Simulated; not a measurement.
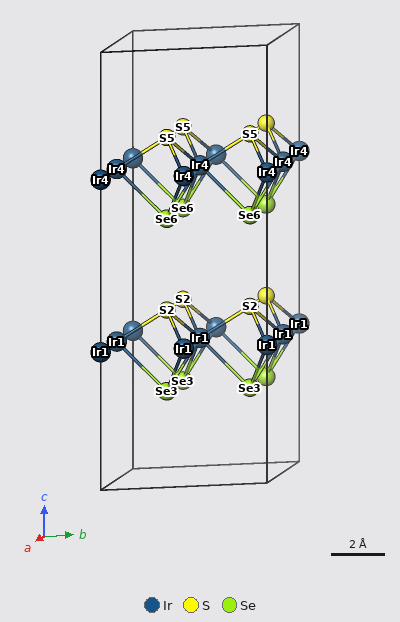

Figure 1. The structure as given in the input (ball-and-stick view of the 2 × 2 repeat of the cell, with the vacuum cut short, seen slightly off an axis; atoms are numbered from 1 in the order of the input). An atom can appear more than once, as a periodic image. Near neighbours in the periodic cell (some may lie outside the picture): Ir has 3 S at 2.29 Å and 3 Se at 2.67 Å; S has 3 Ir at 2.29 Å; Se has 3 Ir at 2.67 Å.

**IrSeS: geometry relaxation (part 1 of 2)**

System: IrSeS (slab, 6 atoms in the cell).
Method: DFT PBE+D3(BJ), scalar-relativistic, plane waves, PAW, no spin polarisation.

The input holds or restrains some coordinates. Forces given for the steps count only the free coordinates. Figures and captions count atoms from 1; the log counts them from 0 in places.

## What the program printed
```
Engine: dft, aarch64-unknown-linux-gnu
Pseudopotentials: kind: paw
Pseudopotential: Ir, paw, valence charge 17, recommended cutoff 420 eV (normal), Ir.paw
Pseudopotential: S, paw, valence charge 6, recommended cutoff 420 eV (normal), S.paw
Pseudopotential: Se, paw, valence charge 16, recommended cutoff 420 eV (normal), Se.paw
Functional definition: PBE
  parameter kappa = 0.804
  parameter beta = 0.06672455060314922
  exchange = pbe_x(kappa = kappa, mu = beta*pi^2/3)
  correlation = pbe_c(beta = beta)
Crystal: 6 atoms, lattice volume = 227.440 Å³
Basis set: ecut = 420 eV, 4519 PW (Γ), exchange–correlation on 48×48×320 points (8 copies of the dense FFT grid, shifted against one another)
Bands: 47, of which v1, the nominal top of the filled ones, is band 39 counted from 1 (38 counted from 0)
Symmetry: 6 space group operations
Space group: P3m1 (ITA 156), of the structure as read, at distance tolerance 6.1e-5 Å
k-points: 19 of 144 (time reversal used)
Non-local potential: Ir, projectors of the file, l = 0: 3, l = 1: 2, l = 2: 2, l = 3: 1
Non-local potential: S, projectors of the file, l = 0: 2, l = 1: 2, l = 2: 2
Non-local potential: Se, projectors of the file, l = 0: 2, l = 1: 2, l = 2: 3, l = 3: 1
PAW form: soft (Blöchl's): semilocal exchange-correlation on the pseudo side does not see the compensation charge
PAW one-centre angular grid: Ir, 590 points (default); XC on 64 Gauss nodes
PAW one-centre angular grid: S, 110 points (default); XC on 64 Gauss nodes
PAW one-centre angular grid: Se, 590 points (default); XC on 64 Gauss nodes
Initial density: superposition of atomic densities (neutral atoms: chi_scale 0, normalization atom), corrected by the library's trained network
Initial wavefunctions: pseudopotential atomic-orbital guess
Functional: x = pbe(κ = 0.804, μ = 0.2195149727645171), c = pbe(β = 0.06672455060314922)
SCF iter   1: F=—  HF=-36614.772358 eV  |F-HF|=—  |Δ(HF+E_count)|=         —  Δρ=8.89e-3  dr2=3.12e0  ethr=1.77e-3  p=-0.039 e·Å  D=-3.09e-2 V/Å  ΔV_dip=0.73 eV  dr2_dipole=1.73e0  V_vac-E_F(+/−)=5.05/4.31 eV  ⟨swp⟩=9.1  Hψ=4007  notcnv=0
efield: sawtooth ramp at fractional position 0.8739 (placed from the atoms, in the widest stretch of the axis that holds none; the zero of the levels goes with the place), width 0.0400; the density the first Hamiltonian is built on has a dipole p = -0.039 e·Å; the dipole correction subtracts the counter field D = -3.09e-2 V/Å, which shifts the + side's vacuum level by +0.73 eV against the − side's; the planar-averaged density in the ramp window peaks in size at 1.6e-4 e/Å³
preconditioner: auto → LDOS  [metal: Δε(μ)=0.039 eV  Ē_g=8.432 eV  σ=0.100 eV  W_gap=0.22  n_scr=46 (ndim 8)  ℏωp=16.0 eV  f_vac=0.477  D(μ)=2.86/eV (n_scr^D=10)  β→1.0]
SCF iter   2: F=—  HF=-36614.722693 eV  |F-HF|=—  |Δ(HF+E_count)|=   4.97e-2  Δρ=4.74e-3  dr2=4.64e-1  ethr=1.77e-3  p=0.028 e·Å  D=2.21e-2 V/Å  ΔV_dip=-0.52 eV  dr2_dipole=2.40e-1  V_vac-E_F(+/−)=4.64/5.17 eV  ⟨swp⟩=2.0  Hψ=1143  notcnv=0  defer=47
SCF iter   3: F=—  HF=-36614.702001 eV  |F-HF|=—  |Δ(HF+E_count)|=   2.07e-2  Δρ=8.00e-4  dr2=3.05e-3  ethr=5.95e-4  p=0.012 e·Å  D=9.81e-3 V/Å  ΔV_dip=-0.23 eV  dr2_dipole=6.81e-4  V_vac-E_F(+/−)=4.76/4.99 eV  ⟨swp⟩=2.0  Hψ=943  notcnv=0  defer=47
SCF iter   4: F=—  HF=-36614.702902 eV  |F-HF|=—  |Δ(HF+E_count)|=   9.01e-4  Δρ=2.64e-4  dr2=4.51e-4  ethr=3.90e-6  p=0.012 e·Å  D=9.58e-3 V/Å  ΔV_dip=-0.23 eV  dr2_dipole=1.59e-5  V_vac-E_F(+/−)=4.75/4.98 eV  ⟨swp⟩=2.3  Hψ=1241  notcnv=0  defer=47
SCF iter   5: F=—  HF=-36614.702838 eV  |F-HF|=—  |Δ(HF+E_count)|=   6.38e-5  Δρ=9.09e-5  dr2=4.09e-5  ethr=5.78e-7  p=0.013 e·Å  D=1.01e-2 V/Å  ΔV_dip=-0.24 eV  dr2_dipole=4.17e-6  V_vac-E_F(+/−)=4.76/5.00 eV  ⟨swp⟩=2.1  Hψ=1235  notcnv=0  defer=47
SCF iter   6: F=—  HF=-36614.702629 eV  |F-HF|=—  |Δ(HF+E_count)|=   2.10e-4  Δρ=3.14e-5  dr2=7.29e-6  ethr=5.24e-8  p=0.013 e·Å  D=1.04e-2 V/Å  ΔV_dip=-0.25 eV  dr2_dipole=2.46e-6  V_vac-E_F(+/−)=4.75/5.00 eV  ⟨swp⟩=2.1  Hψ=1266  notcnv=0  defer=47
SCF iter   7: F=—  HF=-36614.702629 eV  |F-HF|=—  |Δ(HF+E_count)|=   3.04e-7  Δρ=1.10e-5  dr2=7.18e-7  ethr=9.35e-9  p=0.013 e·Å  D=1.04e-2 V/Å  ΔV_dip=-0.25 eV  dr2_dipole=1.56e-7  V_vac-E_F(+/−)=4.76/5.00 eV  ⟨swp⟩=2.0  Hψ=1164  notcnv=0  defer=47
SCF iter   8: F=-36614.702629 eV  HF=-36614.702629 eV  |F-HF|=1.15e-9  |Δ(HF+E_count)|=   8.44e-8  Δρ=4.15e-6  dr2=6.78e-8  ethr=2.88e-10  p=0.013 e·Å  D=1.04e-2 V/Å  ΔV_dip=-0.25 eV  dr2_dipole=3.88e-9  V_vac-E_F(+/−)=4.76/5.00 eV  ⟨swp⟩=14.8  Hψ=4194  notcnv=0
SCF 1 converged in 8 iterations: F = -36614.702629 eV  dr2 = 6.78e-8
  greatest PAW one-centre occupation: 1.000 electrons in one spin orbital (limit 2), on the Ir atom at site 3 (counted from 0), in its partial waves of l = 0
relax step   1: F+E_penalty+E_count = -36614.70262911 eV  Δ(F+E_penalty+E_count) = +0.000e0 eV  max|allowed force component| = 8.298e-2 eV/Å  Δτ_max = 0.0000 Å  (8 SCF iters, dr2 threshold 2.25e-7 eV, accepted)
Initial density: handed on by an earlier stage of this run
Initial wavefunctions: those handed on with the density
iter 1 solved again at ethr=2.77e-4 eV; its pass at ethr=3.10e-3 eV (dr2=2.16e-1 eV) is discarded
SCF iter   1: F=—  HF=-36614.714977 eV  |F-HF|=—  |Δ(HF+E_count)|=         —  Δρ=1.49e-2  dr2=2.21e-1  ethr=2.77e-4  p=0.013 e·Å  D=1.04e-2 V/Å  ΔV_dip=-0.25 eV  dr2_dipole=2.80e-2  V_vac-E_F(+/−)=4.78/5.03 eV  ⟨swp⟩=1.5  Hψ=3525  notcnv=0  defer=42
efield: sawtooth ramp at fractional position 0.8739 (handed on by an earlier solve), width 0.0400; the density the first Hamiltonian is built on has a dipole p = 0.013 e·Å; the dipole correction subtracts the counter field D = 1.04e-2 V/Å, which shifts the + side's vacuum level by -0.25 eV against the − side's; the planar-averaged density in the ramp window peaks in size at 2.9e-6 e/Å³
preconditioner: auto → LDOS  [metal: Δε(μ)=0.045 eV  Ē_g=8.453 eV  σ=0.100 eV  W_gap=0.25  n_scr=46 (ndim 8)  ℏωp=16.0 eV  f_vac=0.476  D(μ)=4.11/eV (n_scr^D=12)  β→1.0]
SCF iter   2: F=—  HF=-36614.710118 eV  |F-HF|=—  |Δ(HF+E_count)|=   4.86e-3  Δρ=2.03e-3  dr2=4.54e-2  ethr=2.77e-4  p=0.016 e·Å  D=1.28e-2 V/Å  ΔV_dip=-0.30 eV  dr2_dipole=2.34e-2  V_vac-E_F(+/−)=4.71/5.02 eV  ⟨swp⟩=2.0  Hψ=1322  notcnv=0  defer=42
SCF iter   3: F=—  HF=-36614.708572 eV  |F-HF|=—  |Δ(HF+E_count)|=   1.55e-3  Δρ=1.40e-3  dr2=9.49e-3  ethr=5.81e-5  p=0.014 e·Å  D=1.08e-2 V/Å  ΔV_dip=-0.26 eV  dr2_dipole=1.12e-5  V_vac-E_F(+/−)=4.75/5.00 eV  ⟨swp⟩=2.0  Hψ=1479  notcnv=0  defer=42
SCF iter   4: F=—  HF=-36614.706310 eV  |F-HF|=—  |Δ(HF+E_count)|=   2.26e-3  Δρ=2.38e-4  dr2=1.91e-4  ethr=1.22e-5  p=0.013 e·Å  D=1.04e-2 V/Å  ΔV_dip=-0.25 eV  dr2_dipole=2.08e-5  V_vac-E_F(+/−)=4.75/5.00 eV  ⟨swp⟩=2.1  Hψ=1693  notcnv=0  defer=44
SCF iter   5: F=—  HF=-36614.706062 eV  |F-HF|=—  |Δ(HF+E_count)|=   2.48e-4  Δρ=4.81e-5  dr2=2.73e-5  ethr=2.45e-7  p=0.013 e·Å  D=1.03e-2 V/Å  ΔV_dip=-0.24 eV  dr2_dipole=8.58e-6  V_vac-E_F(+/−)=4.76/5.00 eV  ⟨swp⟩=3.0  Hψ=1681  notcnv=0  defer=45
SCF iter   6: F=—  HF=-36614.706063 eV  |F-HF|=—  |Δ(HF+E_count)|=   1.66e-6  Δρ=1.87e-5  dr2=2.71e-6  ethr=3.50e-8  p=0.013 e·Å  D=1.04e-2 V/Å  ΔV_dip=-0.25 eV  dr2_dipole=9.26e-7  V_vac-E_F(+/−)=4.75/5.00 eV  ⟨swp⟩=1.8  Hψ=971  notcnv=0  defer=46
iter 7 did not close the SCF: its close was put off until two iterations running show no level that it waits for move by more than its bar (scf_convergence_deferred on its scf_iter line)
SCF iter   7: F=-36614.706064 eV  HF=-36614.706064 eV  |F-HF|=5.65e-8  |Δ(HF+E_count)|=   1.07e-6  Δρ=5.39e-6  dr2=1.95e-7  ethr=5.52e-10  p=0.013 e·Å  D=1.04e-2 V/Å  ΔV_dip=-0.25 eV  dr2_dipole=2.29e-8  V_vac-E_F(+/−)=4.75/5.00 eV  ⟨swp⟩=12.6  Hψ=4164  notcnv=0
iter 8 did not close the SCF: its close was put off until two iterations running show no level that it waits for move by more than its bar (scf_convergence_deferred on its scf_iter line)
SCF iter   8: F=-36614.706064 eV  HF=-36614.706064 eV  |F-HF|=5.09e-11  |Δ(HF+E_count)|=   1.02e-7  Δρ=1.81e-6  dr2=1.67e-8  ethr=2.49e-10  p=0.013 e·Å  D=1.04e-2 V/Å  ΔV_dip=-0.25 eV  dr2_dipole=1.64e-10  V_vac-E_F(+/−)=4.75/5.00 eV  ⟨swp⟩=5.0  Hψ=3273  notcnv=0
SCF iter   9: F=-36614.706064 eV  HF=-36614.706064 eV  |F-HF|=3.36e-9  |Δ(HF+E_count)|=   8.75e-9  Δρ=4.05e-7  dr2=6.56e-10  ethr=2.14e-11  p=0.013 e·Å  D=1.04e-2 V/Å  ΔV_dip=-0.25 eV  dr2_dipole=5.43e-11  V_vac-E_F(+/−)=4.75/5.00 eV  ⟨swp⟩=3.3  Hψ=2550  notcnv=0
SCF 2 converged in 9 iterations: F = -36614.706064 eV  dr2 = 6.56e-10
relax step   2: F+E_penalty+E_count = -36614.70606447 eV  Δ(F+E_penalty+E_count) = -3.435e-3 eV  max|allowed force component| = 3.806e-2 eV/Å  Δτ_max = 0.1680 Å  (9 SCF iters, dr2 threshold 4.30e-7 eV, accepted)
SCF iter   1: F=—  HF=-36614.705859 eV  |F-HF|=—  |Δ(HF+E_count)|=         —  Δρ=1.88e-3  dr2=2.37e-3  ethr=4.40e-5  p=0.013 e·Å  D=1.04e-2 V/Å  ΔV_dip=-0.25 eV  dr2_dipole=1.22e-6  V_vac-E_F(+/−)=4.75/5.00 eV  ⟨swp⟩=2.3  Hψ=1720  notcnv=0  defer=47
efield: sawtooth ramp at fractional position 0.8739 (handed on by an earlier solve), width 0.0400; the density the first Hamiltonian is built on has a dipole p = 0.013 e·Å; the dipole correction subtracts the counter field D = 1.04e-2 V/Å, which shifts the + side's vacuum level by -0.25 eV against the − side's; the planar-averaged density in the ramp window peaks in size at 1.9e-6 e/Å³
preconditioner: auto → LDOS  [metal: Δε(μ)=0.038 eV  Ē_g=8.488 eV  σ=0.100 eV  W_gap=0.21  n_scr=46 (ndim 8)  ℏωp=16.0 eV  f_vac=0.477  D(μ)=3.96/eV (n_scr^D=12)  β→1.0]
SCF iter   2: F=—  HF=-36614.705633 eV  |F-HF|=—  |Δ(HF+E_count)|=   2.26e-4  Δρ=3.01e-4  dr2=3.89e-4  ethr=3.04e-6  p=0.013 e·Å  D=1.00e-2 V/Å  ΔV_dip=-0.24 eV  dr2_dipole=5.20e-5  V_vac-E_F(+/−)=4.76/4.99 eV  ⟨swp⟩=2.0  Hψ=1594  notcnv=0  defer=47
SCF iter   3: F=—  HF=-36614.705586 eV  |F-HF|=—  |Δ(HF+E_count)|=   4.75e-5  Δρ=1.60e-4  dr2=9.79e-5  ethr=4.99e-7  p=0.013 e·Å  D=1.01e-2 V/Å  ΔV_dip=-0.24 eV  dr2_dipole=9.68e-8  V_vac-E_F(+/−)=4.76/5.00 eV  ⟨swp⟩=2.0  Hψ=1527  notcnv=0  defer=47
SCF iter   4: F=—  HF=-36614.705518 eV  |F-HF|=—  |Δ(HF+E_count)|=   6.76e-5  Δρ=3.55e-5  dr2=3.89e-6  ethr=1.25e-7  p=0.013 e·Å  D=1.00e-2 V/Å  ΔV_dip=-0.24 eV  dr2_dipole=1.41e-8  V_vac-E_F(+/−)=4.76/4.99 eV  ⟨swp⟩=2.0  Hψ=1527  notcnv=0  defer=47
SCF iter   5: F=—  HF=-36614.705389 eV  |F-HF|=—  |Δ(HF+E_count)|=   1.29e-4  Δρ=1.50e-5  dr2=1.70e-6  ethr=4.98e-9  p=0.013 e·Å  D=1.00e-2 V/Å  ΔV_dip=-0.24 eV  dr2_dipole=1.62e-9  V_vac-E_F(+/−)=4.76/4.99 eV  ⟨swp⟩=2.4  Hψ=1276  notcnv=0  defer=47
SCF iter   6: F=—  HF=-36614.705389 eV  |F-HF|=—  |Δ(HF+E_count)|=   4.88e-8  Δρ=4.96e-6  dr2=1.42e-7  ethr=2.18e-9  p=0.013 e·Å  D=9.99e-3 V/Å  ΔV_dip=-0.24 eV  dr2_dipole=2.33e-9  V_vac-E_F(+/−)=4.76/4.99 eV  ⟨swp⟩=1.7  Hψ=900  notcnv=0  defer=47
SCF iter   7: F=-36614.705389 eV  HF=-36614.705389 eV  |F-HF|=3.88e-9  |Δ(HF+E_count)|=   3.23e-8  Δρ=9.44e-7  dr2=6.42e-9  ethr=1.16e-10  p=0.013 e·Å  D=9.99e-3 V/Å  ΔV_dip=-0.24 eV  dr2_dipole=1.75e-9  V_vac-E_F(+/−)=4.76/4.99 eV  ⟨swp⟩=12.3  Hψ=4113  notcnv=0
SCF 3 converged in 7 iterations: F = -36614.705389 eV  dr2 = 6.42e-9
  greatest PAW one-centre occupation: 1.000 electrons in one spin orbital (limit 2), on the Ir atom at site 0 (counted from 0), in its partial waves of l = 0
relax step   3: F+E_penalty+E_count = -36614.70538875 eV  Δ(F+E_penalty+E_count) = +6.757e-4 eV  max|allowed force component| = 1.597e-1 eV/Å  Δτ_max = 0.0274 Å  (7 SCF iters, dr2 threshold 9.05e-8 eV, rejected (line search))
SCF iter   1: F=—  HF=-36614.706919 eV  |F-HF|=—  |Δ(HF+E_count)|=         —  Δρ=1.31e-3  dr2=1.10e-3  ethr=1.47e-5  p=0.013 e·Å  D=9.99e-3 V/Å  ΔV_dip=-0.24 eV  dr2_dipole=2.96e-5  V_vac-E_F(+/−)=4.76/4.99 eV  ⟨swp⟩=2.7  Hψ=1829  notcnv=0  defer=47
efield: sawtooth ramp at fractional position 0.8739 (handed on by an earlier solve), width 0.0400; the density the first Hamiltonian is built on has a dipole p = 0.013 e·Å; the dipole correction subtracts the counter field D = 9.99e-3 V/Å, which shifts the + side's vacuum level by -0.24 eV against the − side's; the planar-averaged density in the ramp window peaks in size at 2.2e-6 e/Å³
preconditioner: auto → LDOS  [metal: Δε(μ)=0.041 eV  Ē_g=8.465 eV  σ=0.100 eV  W_gap=0.22  n_scr=46 (ndim 8)  ℏωp=16.0 eV  f_vac=0.475  D(μ)=4.01/eV (n_scr^D=12)  β→1.0]
SCF iter   2: F=—  HF=-36614.706829 eV  |F-HF|=—  |Δ(HF+E_count)|=   9.01e-5  Δρ=2.05e-4  dr2=2.35e-4  ethr=1.41e-6  p=0.013 e·Å  D=1.01e-2 V/Å  ΔV_dip=-0.24 eV  dr2_dipole=7.62e-5  V_vac-E_F(+/−)=4.76/5.00 eV  ⟨swp⟩=2.0  Hψ=1430  notcnv=0  defer=47
SCF iter   3: F=—  HF=-36614.706810 eV  |F-HF|=—  |Δ(HF+E_count)|=   1.90e-5  Δρ=1.09e-4  dr2=4.72e-5  ethr=3.01e-7  p=0.013 e·Å  D=1.02e-2 V/Å  ΔV_dip=-0.24 eV  dr2_dipole=7.65e-7  V_vac-E_F(+/−)=4.75/4.99 eV  ⟨swp⟩=2.0  Hψ=1528  notcnv=0  defer=47
SCF iter   4: F=—  HF=-36614.706598 eV  |F-HF|=—  |Δ(HF+E_count)|=   2.12e-4  Δρ=1.91e-5  dr2=1.22e-6  ethr=6.05e-8  p=0.013 e·Å  D=1.03e-2 V/Å  ΔV_dip=-0.24 eV  dr2_dipole=2.68e-8  V_vac-E_F(+/−)=4.75/5.00 eV  ⟨swp⟩=2.1  Hψ=1528  notcnv=0  defer=47
SCF iter   5: F=—  HF=-36614.706598 eV  |F-HF|=—  |Δ(HF+E_count)|=   2.28e-8  Δρ=7.10e-6  dr2=3.97e-7  ethr=1.56e-9  p=0.013 e·Å  D=1.03e-2 V/Å  ΔV_dip=-0.24 eV  dr2_dipole=4.64e-9  V_vac-E_F(+/−)=4.75/5.00 eV  ⟨swp⟩=3.5  Hψ=1761  notcnv=0  defer=47
SCF iter   6: F=-36614.706598 eV  HF=-36614.706598 eV  |F-HF|=2.14e-8  |Δ(HF+E_count)|=   2.40e-8  Δρ=3.06e-6  dr2=5.62e-8  ethr=1.16e-10  p=0.013 e·Å  D=1.03e-2 V/Å  ΔV_dip=-0.24 eV  dr2_dipole=5.03e-10  V_vac-E_F(+/−)=4.75/5.00 eV  ⟨swp⟩=10.6  Hψ=4022  notcnv=0
SCF 4 converged in 6 iterations: F = -36614.706598 eV  dr2 = 5.62e-8
relax step   4: F+E_penalty+E_count = -36614.70659799 eV  Δ(F+E_penalty+E_count) = -5.335e-4 eV  max|allowed force component| = 2.723e-2 eV/Å  Δτ_max = 0.0133 Å  (6 SCF iters, dr2 threshold 9.05e-8 eV, accepted)
SCF iter   1: F=—  HF=-36614.707032 eV  |F-HF|=—  |Δ(HF+E_count)|=         —  Δρ=1.70e-3  dr2=2.48e-3  ethr=2.32e-5  p=0.013 e·Å  D=1.03e-2 V/Å  ΔV_dip=-0.24 eV  dr2_dipole=2.19e-4  V_vac-E_F(+/−)=4.75/4.99 eV  ⟨swp⟩=2.4  Hψ=1709  notcnv=0  defer=47
efield: sawtooth ramp at fractional position 0.8739 (handed on by an earlier solve), width 0.0400; the density the first Hamiltonian is built on has a dipole p = 0.013 e·Å; the dipole correction subtracts the counter field D = 1.03e-2 V/Å, which shifts the + side's vacuum level by -0.24 eV against the − side's; the planar-averaged density in the ramp window peaks in size at 4.2e-6 e/Å³
preconditioner: auto → LDOS  [metal: Δε(μ)=0.039 eV  Ē_g=8.464 eV  σ=0.100 eV  W_gap=0.21  n_scr=46 (ndim 8)  ℏωp=16.0 eV  f_vac=0.475  D(μ)=4.01/eV (n_scr^D=12)  β→1.0]
SCF iter   2: F=—  HF=-36614.706911 eV  |F-HF|=—  |Δ(HF+E_count)|=   1.20e-4  Δρ=2.47e-4  dr2=1.95e-4  ethr=3.18e-6  p=0.013 e·Å  D=9.99e-3 V/Å  ΔV_dip=-0.24 eV  dr2_dipole=1.53e-5  V_vac-E_F(+/−)=4.76/5.00 eV  ⟨swp⟩=2.0  Hψ=1352  notcnv=0  defer=47
SCF iter   3: F=—  HF=-36614.706900 eV  |F-HF|=—  |Δ(HF+E_count)|=   1.18e-5  Δρ=1.62e-4  dr2=1.27e-4  ethr=2.50e-7  p=0.013 e·Å  D=1.03e-2 V/Å  ΔV_dip=-0.24 eV  dr2_dipole=7.36e-8  V_vac-E_F(+/−)=4.75/5.00 eV  ⟨swp⟩=2.5  Hψ=1573  notcnv=0  defer=47
SCF iter   4: F=—  HF=-36614.706692 eV  |F-HF|=—  |Δ(HF+E_count)|=   2.07e-4  Δρ=5.88e-5  dr2=1.48e-5  ethr=1.63e-7  p=0.013 e·Å  D=1.03e-2 V/Å  ΔV_dip=-0.24 eV  dr2_dipole=2.59e-9  V_vac-E_F(+/−)=4.75/5.00 eV  ⟨swp⟩=2.0  Hψ=1146  notcnv=0  defer=47
SCF iter   5: F=—  HF=-36614.706689 eV  |F-HF|=—  |Δ(HF+E_count)|=   3.41e-6  Δρ=1.84e-5  dr2=1.63e-6  ethr=1.90e-8  p=0.013 e·Å  D=1.03e-2 V/Å  ΔV_dip=-0.24 eV  dr2_dipole=2.23e-9  V_vac-E_F(+/−)=4.75/5.00 eV  ⟨swp⟩=2.0  Hψ=1214  notcnv=0  defer=47
SCF iter   6: F=-36614.706688 eV  HF=-36614.706689 eV  |F-HF|=3.57e-8  |Δ(HF+E_count)|=   3.23e-7  Δρ=3.10e-6  dr2=4.29e-8  ethr=2.00e-10  p=0.013 e·Å  D=1.03e-2 V/Å  ΔV_dip=-0.24 eV  dr2_dipole=4.74e-10  V_vac-E_F(+/−)=4.75/5.00 eV  ⟨swp⟩=11.3  Hψ=4695  notcnv=0
SCF 5 converged in 6 iterations: F = -36614.706688 eV  dr2 = 4.29e-8
relax step   5: F+E_penalty+E_count = -36614.70668849 eV  Δ(F+E_penalty+E_count) = -9.049e-5 eV  max|allowed force component| = 1.561e-2 eV/Å  Δτ_max = 0.0185 Å  (6 SCF iters, dr2 threshold 1.56e-7 eV, accepted)
```

The PBE+D3(BJ) relaxation behind this (6 atoms in its input) took 2 min of wall time on one thread of Arm Neoverse V1, with a peak memory of 0.5 GiB. Launch command: `dft run input.yaml --threads 1 --pin off --max-ram 3072MiB --backend cpu --events-out ev --progress --plain --runs-dir out`. The host was shared, so the time is rough. The program was a development build.
